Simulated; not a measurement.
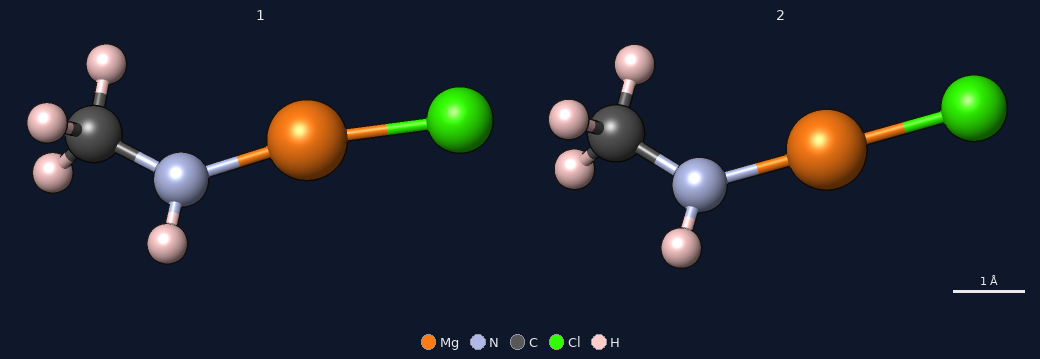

Two geometries of CH4ClMgN, drawn at one scale. One is the start of a relaxation, the other its converged end. The picture is a ball-and-stick view, seen at a tilt.

Theory: RKS PBE0-D4/def2-TZVP. Set-up: force threshold 0.005 eV/Å; at most 200 steps.

Question: Which geometry has the lower energy?

Answer: Structure 2 is the relaxed one. Over 6 accepted moves (8 points after the start) the energy falls by 0.017 eV. The largest force component goes from 0.17 to 0.0029 eV/Å. The line search rejected the trial steps at points 3, 5 of the run, counted from 0. The largest move after the best rigid fit is that of the Cl atom, 0.20 Å. By element the largest moves are Cl 0.20 Å, Mg 0.15 Å, H 0.12 Å, N 0.08 Å, C 0.04 Å. Some distances before and after: Cl–Mg 2.194 → 2.184 Å, Mg–N 1.884 → 1.879 Å. Bond angles that change, for instance: N–Mg–Cl 169.2° → 179.8°, Mg–N–C 131.7° → 129.5°. The run took 18 s on 4 threads of Arm Neoverse V1 (shared host).
